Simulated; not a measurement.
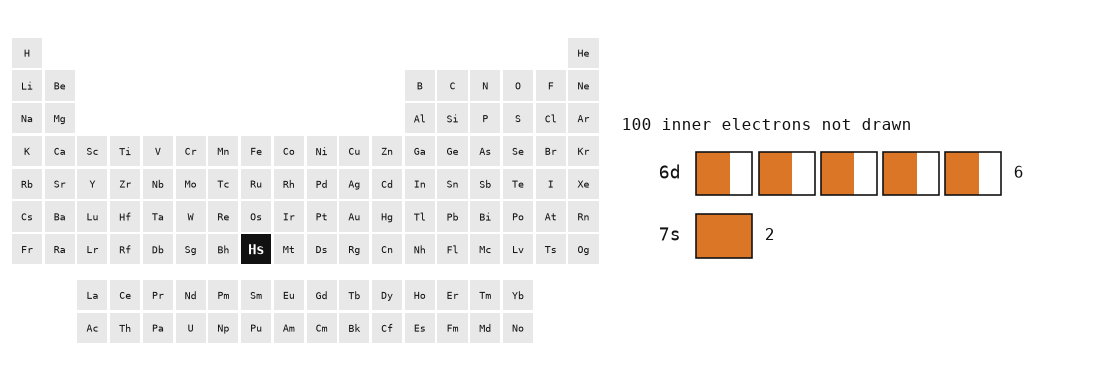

Fig. 1: Left, the place of hassium in the periodic table; right, the outer shells as the input fills them: a box for each of the 2l + 1 orbitals, shaded by the share of the shell that is filled, with the electron count at the right.

# Atomic calculation for Hs

System: atomic hassium (Hs) in the configuration [Rn] 5f14 6d6 7s2 (high spin).
Method: scalar-relativistic Kohn-Sham, r2SCAN, spin-polarised, spherical densities, finite nucleus (the in-house radial solver).

**Input**
```
Z 108
configuration [Rn] 5f14 6d6 7s2
relativity scalar-relativistic
functional r2scan,r2scan
spin polarised
nucleus finite rms 5.9666 fm
c 137.035999084
max_iterations 51
```

Energies in input and log are in hartree, lengths in bohr (the nuclear radius in fm).

The run was one of a batch that the task file lists, launched with:
```bash
python <driver script> task.json out
```

**Output**
```
1s      1   1.0000       -6405.44204878
2s      1   1.0000       -1282.38953691
2p      1   3.0000        -987.93315461
3s      1   1.0000        -340.65072334
3p      1   3.0000        -261.44694750
3d      1   5.0000        -209.38962668
4s      1   1.0000         -95.40996438
4p      1   3.0000         -69.68607733
4d      1   5.0000         -49.76516897
4f      1   7.0000         -30.73096044
5s      1   1.0000         -23.68030759
5p      1   3.0000         -15.28681029
5d      1   5.0000          -8.16253323
5f      1   7.0000          -1.60684542
6s      1   1.0000          -3.91666505
6p      1   3.0000          -1.80831575
6d      1   5.0000          -0.23551438
7s      1   1.0000          -0.32364809
1s      2   1.0000       -6405.44245282
2s      2   1.0000       -1282.38387321
2p      2   3.0000        -987.92812298
3s      2   1.0000        -340.65010748
3p      2   3.0000        -261.44617511
3d      2   5.0000        -209.38650821
4s      2   1.0000         -95.40649643
4p      2   3.0000         -69.68378362
4d      2   5.0000         -49.76181644
4f      2   7.0000         -30.72737613
5s      2   1.0000         -23.66900246
5p      2   3.0000         -15.27786323
5d      2   5.0000          -8.15542206
5f      2   7.0000          -1.59022872
6s      2   1.0000          -3.88127207
6p      2   3.0000          -1.72494218
6d      2   1.0000          -0.12982426
7s      2   1.0000          -0.24747782
Etot -42530.62019772432
Ekin 54628.51795481311
Encl -111861.9664529418
Eh 15339.007887048554
Exc -636.1795866441867
err 2.130237510561016e-06
it 12
```

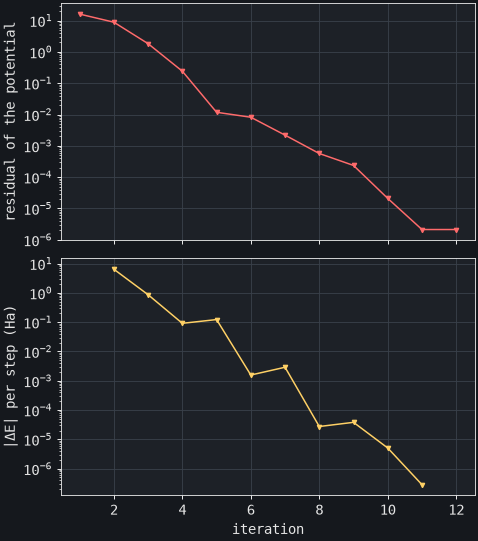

Fig. 2: Convergence: residual of the potential and change of the energy from step to step (the smallest changes aren't drawn) against the iteration. The residual falls almost steadily, with no more than small rises or pauses. It goes from 16 to 2.1×10⁻⁶ in 12 steps.

**Orbitals**

```tsv
orbital	occupation	energy (eV)	⟨r⟩ (bohr)	outer maximum (bohr)
1s down	1	−174301.0	0.01051	0.00580
1s up	1	−174301.0	0.01051	0.00580
2s up	1	−34895.6	0.04407	0.0368
2s down	1	−34895.4	0.04407	0.0368
2p up	3	−26883.0	0.04358	0.0335
2p down	3	−26882.9	0.04358	0.0335
3s up	1	−9269.6	0.1146	0.106
3s down	1	−9269.6	0.1146	0.106
3p up	3	−7114.3	0.1231	0.113
3p down	3	−7114.3	0.1231	0.113
3d up	5	−5697.8	0.1133	0.0936
3d down	5	−5697.7	0.1133	0.0936
4s up	1	−2596.2	0.2448	0.235
4s down	1	−2596.1	0.2448	0.235
4p up	3	−1896.3	0.2716	0.259
4p down	3	−1896.2	0.2716	0.259
4d up	5	−1354.2	0.2806	0.262
4d down	5	−1354.1	0.2806	0.262
4f up	7	−836.232	0.2680	0.222
4f down	7	−836.135	0.2679	0.222
5s up	1	−644.374	0.4891	0.472
5s down	1	−644.066	0.4892	0.472
5p up	3	−415.975	0.5609	0.535
5p down	3	−415.732	0.5610	0.535
5d up	5	−222.114	0.6371	0.590
5d down	5	−221.920	0.6371	0.590
6s up	1	−106.578	1.033	0.957
6s down	1	−105.615	1.025	0.954
6p up	3	−49.207	1.305	1.17
6p down	3	−46.938	1.287	1.16
5f up	7	−43.724	0.8034	0.669
5f down	7	−43.272	0.7982	0.668
7s up	1	−8.807	2.699	2.32
7s down	1	−6.734	2.919	2.44
6d up	5	−6.409	2.037	1.59
6d down	1	−3.533	2.168	1.58
```

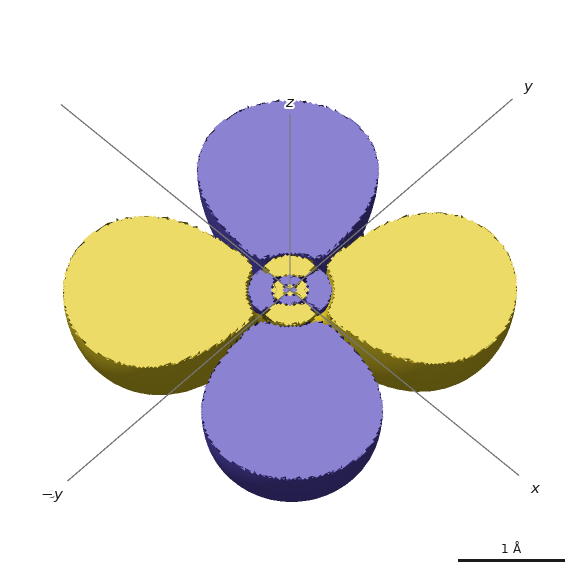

Fig. 3: One occupied orbital of down spin is shown. The surface of constant |ψ| that holds about 90 % of the electron is drawn, yellow where ψ is positive and blue where it is negative, with the half in front of the xy plane cut away and the cut face painted. The radial function comes from the spherical calculation and is multiplied by a real spherical harmonic; the overall sign is chosen so that the largest lobe of P(r) is positive; at the scalar-relativistic level it is the large component. It is 6d(xy) of down spin. It has the nodal planes xz and yz and 3 radial nodes, at r = 0.125, 0.320 and 0.767 bohr; only the outer 2 can be made out at this scale. The outermost maximum of P² lies at 1.58 bohr, ⟨r⟩ = 2.17 bohr, 90 % of the charge lies within 3.47 bohr, and the eigenvalue is −3.53 eV, with 1 electron in the shell for this spin.

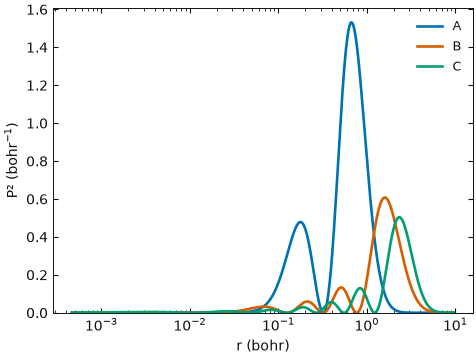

Fig. 4: The radial probability densities P² of 5f up, 6d up and 7s up. A is 5f up; B is 6d up; C is 7s up. 5f up: outer maximum at 0.669 bohr, ⟨r⟩ = 0.803 bohr, 1 node, eigenvalue −43.7 eV; 6d up: outer maximum at 1.59 bohr, ⟨r⟩ = 2.04 bohr, 3 nodes, eigenvalue −6.41 eV; 7s up: outer maximum at 2.32 bohr, ⟨r⟩ = 2.70 bohr, 6 nodes, eigenvalue −8.81 eV.

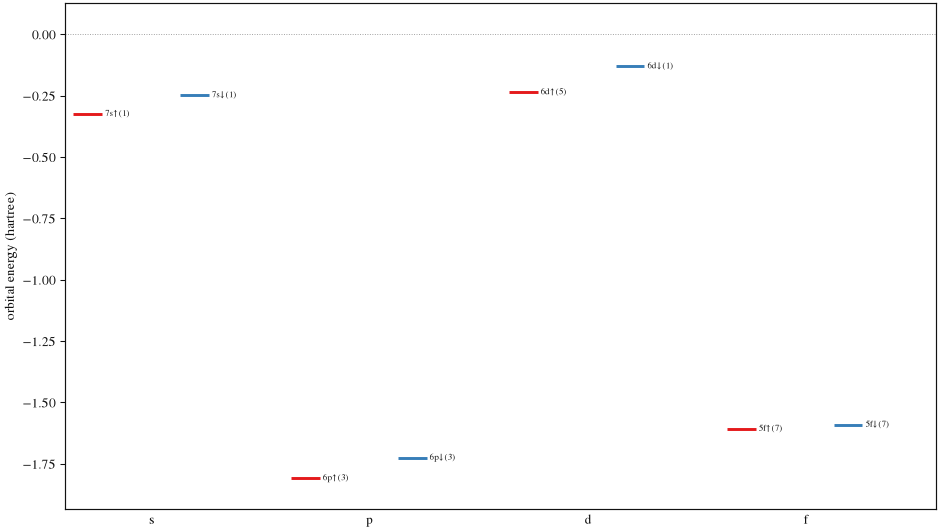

Fig. 5: The outer levels are drawn by angular momentum (occupations in brackets, up spins at the left of each column and down spins at the right). The highest occupied level is 6d down at −0.130 hartree. The highest 6 occupied levels, from the top down, are 6d down (−0.130 hartree), 6d up (−0.236 hartree), 7s down (−0.247 hartree), 7s up (−0.324 hartree), 5f down (−1.59 hartree), 5f up (−1.61 hartree). The largest exchange splitting (down less up) among the shells drawn in both spins is that of 6d, 0.106 hartree.

**Key numbers**

- outcome: converged
- total energy: −42530.6202 hartree
- kinetic energy: 54628.5180 hartree
- electron–nucleus energy: −111861.9665 hartree
- Hartree energy: 15339.0079 hartree
- exchange–correlation energy: −636.179587 hartree
- radius at density 0.001 e/bohr³: 4.61 bohr
- SCF iterations: 12
- hardware: 1 thread of Arm Neoverse N1, 69 GiB of memory available, shared host

The run behind this took 0.44 s of wall time on one thread of Arm Neoverse N1. The machine was shared with other jobs.
